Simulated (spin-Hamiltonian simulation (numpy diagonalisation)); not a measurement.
# Repolarisation of muonium with an anisotropic coupling

Computed from the exact levels of a muon and an electron spin that couple to one another. The muon's hyperfine coupling is 3300 MHz along its axis and 1470 MHz across it; the field makes 0° with the axis. In the right-hand plot larger points have a larger amplitude, and those under 0.02 are left out.

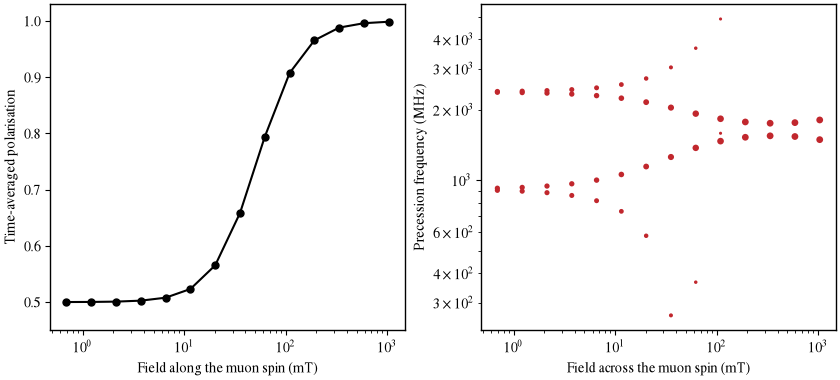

At the lowest field the muon keeps 50 % of its polarisation on average; at 1040 mT along its spin it keeps 100 %. The field decouples it from the electron. At 1040 mT across the spin two frequencies remain, 1490.6 and 1809.4 MHz. Their sum, 3300 MHz, is the coupling for this field direction, √(A∥² cos²θ + A⊥² sin²θ).
